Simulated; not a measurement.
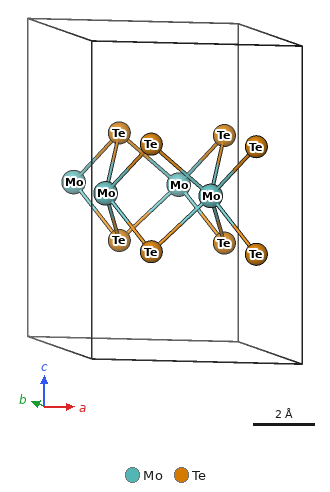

Fig. 1: The input geometry (ball-and-stick view of the 2 × 2 repeat of the cell, with the vacuum cut short, seen slightly off an axis).

# Wannier-function calculation, with input and output: MoTe2

System: MoTe2 (slab, 3 atoms in the cell).
Method: DFT, PBE, plane waves, PAW, no spin polarisation.

The geometry comes from this level: r2SCAN. It belongs to a series of runs on one base structure; here: no frozen window.

**The input**
```yaml
crystal:
  lattice:
    - [3.5613613745, 0.0, 0.0]
    - [-1.7806806872, 3.0842294224, 0.0]
    - [0.0, 0.0, 31.5341825584]
  atoms:
    - { symbol: Mo, position: [0.3333333333, 0.6666666667, 0.2854045759] }
    - { symbol: Te, position: [0.6666666667, 0.3333333333, 0.3421377296] }
    - { symbol: Te, position: [0.6666666667, 0.3333333333, 0.2286714223] }
  periodic: [true, true, false]
kpoints:
  mp_grid: { grid: [6, 6, 1] }
  band_path:
    path:
      - [0, 0, 0]
      - [0.5, 0, 0]
      - [0.3333333333333, 0.3333333333333, 0]
      - [0, 0, 0]
    npoints: 10
hamiltonian:
  xc: pbe
scf:
  occupations: { method: fixed }
  n_extra_bands: 6
output:
  forces: false
  stress: false
  eigenvalues: true
  wannier:
    kmesh: [6, 6, 1]
    projections: [{ species: Mo, l: d, shell: 4 }]
    minimise: true
    write_hr: true
    conv_tol: 1.0e-08
    max_iter: 1000
    disentanglement: { window: [-30.08, 14.43] }
```

**File wannier.win**
```
! dft wannier90 interface
! projections by site (counted from 0) and shell: 0 4D
! states of the run's bands (counted from 1): 1-77
num_bands = 77
num_wann  = 5
num_iter  = 2000
conv_tol = 1e-8
conv_window = 5
dis_win_min = -30.08
dis_win_max = 14.43
dis_num_iter = 10000
guiding_centres = true
write_hr = true

begin unit_cell_cart
Ang
       3.5613613745152044  -2.8867539090748835e-11                      0.0
      -1.7806806872326022       3.0842294224012665                      0.0
                      0.0                      0.0            31.5341825584
end unit_cell_cart

begin atoms_frac
Mo        0.3333333333333333       0.6666666666666666      0.28540457593333335
Te        0.6666666666666666       0.3333333333333333       0.3421377295833333
Te        0.6666666666666666       0.3333333333333333      0.22867142228333334
end atoms_frac

mp_grid = 6 6 1
```

Run as:
```bash
dft run input.yaml --threads 4 --pin off --max-ram 5529MiB --backend cpu --events-out ev --progress --plain --runs-dir out
```

**Output**
```
scf.n_extra_bands = 6 over 23 filled bands (N_el = 46.0): the run solves 29 bands
Engine: dft, x86_64-unknown-linux-gnu
Pseudopotentials: kind: paw
Pseudopotential: Mo, paw, valence charge 14, recommended cutoff 420 eV (normal), Mo.paw
Pseudopotential: Te, paw, valence charge 16, recommended cutoff 420 eV (normal), Te.paw
Functional definition: PBE
  parameter kappa = 0.804
  parameter beta = 0.06672455060314922
  exchange = pbe_x(kappa = kappa, mu = beta*pi^2/3)
  correlation = pbe_c(beta = beta)
Crystal: 3 atoms, lattice volume = 346.373 Å³
Basis set: ecut = 420 eV, 6699 PW (Γ)
Bands: 29, of which v1, the nominal top of the filled ones, is band 23 counted from 1 (22 counted from 0)
Symmetry: 12 space group operations
Space group: P-6m2 (ITA 187), of the structure as read, at distance tolerance 7.0e-5 Å
k-points: 7 of 36 (time reversal used)
Non-local potential: Mo, projectors of the file, l = 0: 3, l = 1: 2, l = 2: 2, l = 3: 1
Non-local potential: Te, projectors of the file, l = 0: 2, l = 1: 2, l = 2: 2, l = 3: 2
PAW form: soft (Blöchl's): semilocal exchange-correlation on the pseudo side does not see the compensation charge
PAW one-centre angular grid: Mo, 590 points (default); XC on 64 Gauss nodes
PAW one-centre angular grid: Te, 590 points (default); XC on 64 Gauss nodes
Initial density: superposition of atomic densities (neutral atoms: chi_scale 0, normalization atom), corrected by the library's trained network
Initial wavefunctions: pseudopotential atomic-orbital guess
Functional: x = pbe(κ = 0.804, μ = 0.2195149727645171), c = pbe(β = 0.06672455060314922)
SCF iter   1: F=—  HF=-18916.715329 eV  |F-HF|=—  |Δ(HF+E_count)|=         —  Δρ=2.23e-3  dr2=6.18e-3  ethr=1.77e-3  ⟨swp⟩=7.7  Hψ=988  notcnv=0  defer=28
preconditioner: auto → Resta (q_TF=auto, 1.949 Å⁻¹)  ε∞=2.2  [insulator: Δε(μ)=1.057 eV  Ē_g=7.771 eV  n_scr=18 (ndim 8)  ℏωp=8.5 eV  f_vac=0.756  ε∞_Penn≈2.2  vacuum switching on, ρ_ref=4.4e-3 e/Å³]
SCF iter   2: F=—  HF=-18916.721095 eV  |F-HF|=—  |Δ(HF+E_count)|=   5.77e-3  Δρ=1.19e-3  dr2=1.84e-3  ethr=1.34e-5  ⟨swp⟩=4.4  Hψ=495  notcnv=0  defer=28
SCF iter   3: F=—  HF=-18916.724393 eV  |F-HF|=—  |Δ(HF+E_count)|=   3.30e-3  Δρ=9.15e-4  dr2=8.49e-3  ethr=4.00e-6  ⟨swp⟩=3.7  Hψ=398  notcnv=0  defer=28  recentre
SCF iter   4: F=—  HF=-18916.723539 eV  |F-HF|=—  |Δ(HF+E_count)|=   8.55e-4  Δρ=1.51e-4  dr2=1.18e-4  ethr=4.00e-6  ⟨swp⟩=3.1  Hψ=297  notcnv=0  defer=28
SCF iter   5: F=—  HF=-18916.723570 eV  |F-HF|=—  |Δ(HF+E_count)|=   3.13e-5  Δρ=4.24e-5  dr2=4.23e-6  ethr=2.57e-7  ⟨swp⟩=3.1  Hψ=317  notcnv=0  defer=28
SCF iter   6: F=—  HF=-18916.723663 eV  |F-HF|=—  |Δ(HF+E_count)|=   9.28e-5  Δρ=9.64e-6  dr2=3.99e-7  ethr=9.19e-9  ⟨swp⟩=3.6  Hψ=441  notcnv=0  defer=28
SCF iter   7: F=-18916.723663 eV  HF=-18916.723663 eV  |F-HF|=7.10e-8  |Δ(HF+E_count)|=   6.96e-7  Δρ=2.83e-6  dr2=2.81e-8  ethr=2.17e-10  ⟨swp⟩=20.7  Hψ=1367  notcnv=0
SCF 1 converged in 7 iterations: F = -18916.723663 eV  dr2 = 2.81e-8
  greatest PAW one-centre occupation: 0.998 electrons in one spin orbital (limit 2), on the Mo atom at site 0 (counted from 0), in its partial waves of l = 0
```

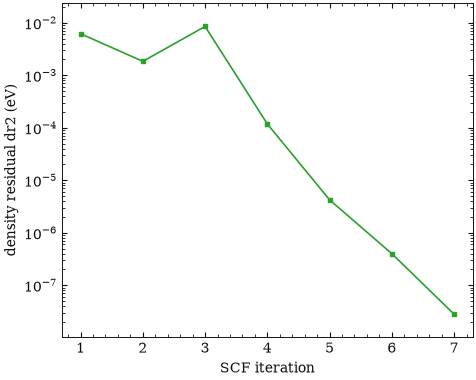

Fig. 2: Convergence of the self-consistent field: density residual dr2 against the SCF iteration. The residual comes down, with one marked jump up, by a factor of about 5, at step 3.

```
NSCF: frozen V_eff on 31 k-points
NSCF: frozen V_eff on 10 k-points
the Wannier pass solved 10 of the 36 points of its mesh, and has the states at the others by symmetry: states obtained by the crystal's operations at points that were solved too leave a residual of 2.65e-13 eV (read by the count's bands and the next), within 8.33e-6 eV
NSCF: frozen V_eff on 10 k-points
the Wannier pass solved 10 of the 36 points of its mesh, and has the states at the others by symmetry: states obtained by the crystal's operations at points that were solved too leave a residual of 2.77e-13 eV (read by the count's bands and the next), within 8.33e-6 eV
NSCF: frozen V_eff on 10 k-points
the Wannier pass solved 10 of the 36 points of its mesh, and has the states at the others by symmetry: states obtained by the crystal's operations at points that were solved too leave a residual of 3.34e-13 eV (read by the count's bands and the next), within 8.33e-6 eV
NSCF: frozen V_eff on 10 k-points
the Wannier pass solved 10 of the 36 points of its mesh, and has the states at the others by symmetry: states obtained by the crystal's operations at points that were solved too leave a residual of 5.48e-13 eV (read by the count's bands and the next), within 8.33e-6 eV
NSCF: frozen V_eff on 10 k-points
the Wannier pass solved 10 of the 36 points of its mesh, and has the states at the others by symmetry: states obtained by the crystal's operations at points that were solved too leave a residual of 6.36e-13 eV (read by the count's bands and the next), within 8.33e-6 eV
SCF converged after 7 iterations
Free energy (F): -18916.723663 eV
Harris-Foulkes:  -18916.723663 eV  (|F-HF|=7.10e-8)
Internal energy: -18916.723663 eV  (E = F + TS)
E sigma→0 (E₀):  -18916.723663 eV
Fermi energy:    -4.910950 eV
--- Per-component energies (eV) ---
  E_band       = -1361.686704
  E_kinetic    = 803.276254
  E_local      = -109017.215623  (includes V_loc(G=0)·N_el)
  E_nonlocal   = -476.348678
  E_hartree    = 54335.647290
  E_xc         = -432.156828
  E_vxc        = -437.429739  (∫ρ·V_xc dr)
  E_paw        = -12526.976651  (= ΣΔE_a)
  E_vpaw       = -905.250924  (= ΣTr[D̂ρ^β])
  E_aug_tail   = -0.000318  (compensation charges beyond the density's cutoff)
  E_ewald      = 48397.050889
  E_smearing   = -0.000000  (= −TS)
  E_closure    = -0.000000  (closes the sum)
  Σ components = -18916.723663   (vs F -18916.723663, Δ=0.00e0)
--- Band table (eV; the first three rows and the last of 7) ---
  k-point 0: bands = ["-65.5805", "-41.4025", "-41.4025", "-41.3909", "-41.3909", "-41.3326", "-41.3326", "-41.3212", "-41.3212", "-41.3074", "-41.2977", "-39.7234", "-39.6033", "-39.6033", "-17.4478", "-16.4710", "-9.8240", "-6.6067", "-6.6067", "-6.5333", "-5.8187", "-5.8187", "-5.2978", "-1.8599 (-1.8599°)", "-1.8599 (-1.8599°)", "-1.5676 (-1.5676°)", "-1.5676 (-1.5676°)", "-0.6786", "-0.4032"]
  k-point 1: bands = ["-65.5786", "-41.3997", "-41.3971", "-41.3949", "-41.3863", "-41.3347", "-41.3334", "-41.3276", "-41.3216", "-41.3055", "-41.2951", "-39.7073", "-39.6350", "-39.6090", "-17.0853", "-16.2232", "-9.4405", "-7.3748", "-7.1909", "-6.3116", "-6.2520", "-5.6952", "-5.4073", "-2.9124", "-2.7227", "-2.2410", "-1.5830", "-0.1935", "0.0447"]
  k-point 2: bands = ["-65.5747", "-41.4050", "-41.3939", "-41.3863", "-41.3772", "-41.3390", "-41.3381", "-41.3346", "-41.3225", "-41.3022", "-41.2899", "-39.6979", "-39.6756", "-39.6203", "-16.1755", "-15.6128", "-9.3053", "-8.5162", "-8.3852", "-6.9294", "-6.2828", "-5.8365", "-5.6439", "-3.3973", "-3.1783", "-2.2355", "-1.2838", "0.5976", "0.9649"]
  k-point 6: bands = ["-65.5718", "-41.4054", "-41.3853", "-41.3804", "-41.3800", "-41.3518", "-41.3397", "-41.3264", "-41.3262", "-41.3013", "-41.2867", "-39.7081", "-39.6657", "-39.6519", "-15.2540", "-14.9962", "-9.3568", "-9.2087", "-8.6568", "-7.8330", "-7.7777", "-6.5831", "-4.9109", "-3.8664", "-2.9539", "-2.3903", "-0.8621", "0.1816", "0.3085"]
  ° read free of the cell's end (the report's vacuum.weakly_bound_levels)
Wannier search: line search 1 of at most 1000: gauge-dependent spread (as the search counts it) 0.0077927 Å², largest recent change 4.7e-5 Å² and fall left 7.8e-9 Å² against conv_tol 1.0e-8 Å², 0 stops escaped
```

**File wannier.spreads.toml**
```
omega_i_ang2 = 4.651270639917087
omega_d_ang2 = 0.00011592622280182763
omega_od_ang2 = 0.007302650458004153
omega_total_ang2 = 4.658689216597892
least_projectability = 0.8104402114645145
b_vectors_match_mmn = true
n_iter = 17
converged = true
rejected_fitted_steps = 0
dis_converged = true
dis_n_iter = 646
dis_n_moved = 0

[[wannier]]
r = [0.008045449966620006, 2.051507905525693, 9.000000000463086]
spread = 0.9130557952484537

[[wannier]]
r = [-0.00804544997668776, 2.051507905583013, 9.000000000457486]
spread = 0.9130557952572218

[[wannier]]
r = [0.0000000000700577729010909, 2.0654430336285725, 9.000000000578314]
spread = 0.9130557953000249

[[wannier]]
r = [0.00000000006010109075110744, 2.0427453138725373, 9.00000000045751]
spread = 0.9597607158516865

[[wannier]]
r = [-0.000000000025790546265590354, 2.0696674117199807, 9.000000000461371]
spread = 0.9597611149402923

[[curvature_check]]
after_line_search = 10
omega_tilde_before_ang2 = 0.007651061123448581
krylov_steps = 32
lowest_ritz_value_ang2 = -0.0009294345991933041
residual_ang2 = 1.935729979740878e-20
settled = true
first_negative_step = 3
curvature_along_ang2 = -0.0009294345991933041
angle_rad = 0.8398101233113203
omega_tilde_after_ang2 = 0.007421851027234255
outcome = "escaped"

[[curvature_check]]
after_line_search = 17
omega_tilde_before_ang2 = 0.007418576680805981
krylov_steps = 30
lowest_ritz_value_ang2 = 8.578542360917001e-13
residual_ang2 = 1.2323165380366768e-20
settled = true
outcome = "no-negative-curvature"
```

**Summary**

```tsv
quantity	value
outcome	converged
electrons treated	46
free energy	−18916.7237 eV
total spread of the Wannier functions	4.659 Å²
Fermi energy	−4.911 eV
gap on the k-point mesh	1.04 eV
hardware	4 threads of Intel Xeon @ 2.90GHz (Ice Lake), 64 GiB of memory available, shared host
wall time	26 s (CPU time 91 s)
peak memory	0.92 GiB
```

**Notes**

Settings chosen away from the usual ones: no frozen window.
